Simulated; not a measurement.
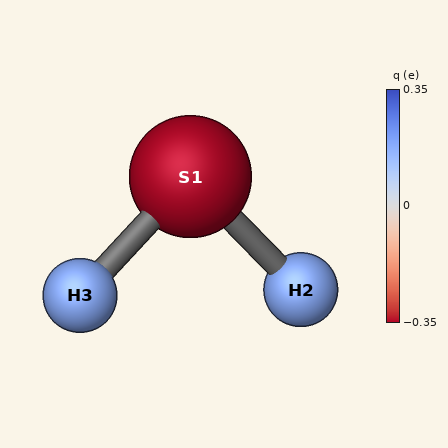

Atoms are coloured by their Mulliken charges. The computed structure is the end point of a PBE0-D4/def2-TZVP optimisation. Level of theory: RKS PBE0-D4/def2-TZVP.

List the Mulliken charges.

```tsv
atom	value (e)
S1	−0.35
H2	0.17
H3	0.17
```

Mulliken values depend strongly on the basis set and can even reverse the polarity of a bond.

Run time: a run of the PBE0-D4/def2-TZVP vibrational analysis behind this (3 atoms in its input) took 0.9 s on 8 threads of Arm Neoverse V2. The host was shared with other jobs. The program was a development build.
